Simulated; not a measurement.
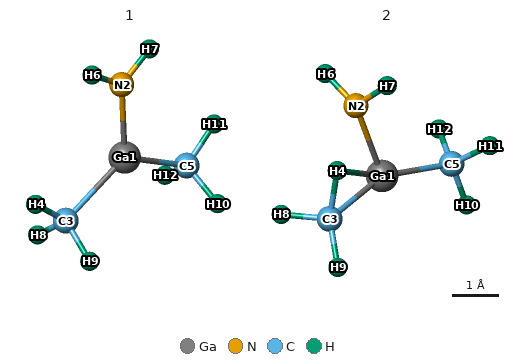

Two geometries of C2H8GaN (started from a transition state, displaced along its imaginary mode), drawn at one scale. One is the start of a relaxation, the other its converged end. Style: ball-and-stick. Shown from a free direction.

Theory: RKS PBE0-D4/def2-TZVP. (force threshold 0.005 eV/Å; at most 200 steps)

### Which of the two is the end point?

Structure 1 is the relaxed one. After 47 accepted moves (57 points after the start) the energy has fallen by 211.4 kJ/mol. The largest force component goes from 1.6 to 0.0022 eV/Å. The line search rejected the trial steps at points 18, 20, 21, 27, 28, 31, 34, 37 and more of the run. The forces were under the threshold at step 17, but the run went on from there. The atom that moves furthest after the best rigid fit is H6 (1.28 Å). Largest moves by element: H 1.28 Å, N 0.69 Å, Ga 0.54 Å, C 0.35 Å. Near-neighbour distances that change, for instance: Ga1–H4 1.971 → 2.579 Å, Ga1–N2 1.973 → 1.824 Å, C3–H4 1.174 → 1.091 Å, Ga1–C3 1.919 → 1.967 Å. Bond angles that change, for instance: Ga1–C3–H4 74.9° → 111.8°, N2–Ga1–C3 81.6° → 117.0°, C3–Ga1–C5 157.1° → 126.0°.

Run time: the PBE0-D4/def2-TZVP run behind this (12 atoms in its input) needed 1.7 min of wall time on 8 threads of Arm Neoverse V1. Launch command: `dft run in.yaml --threads 8 --pin off --events-out ev --progress --plain --max-ram 19148MiB`. The host was shared, and the program was a development build.
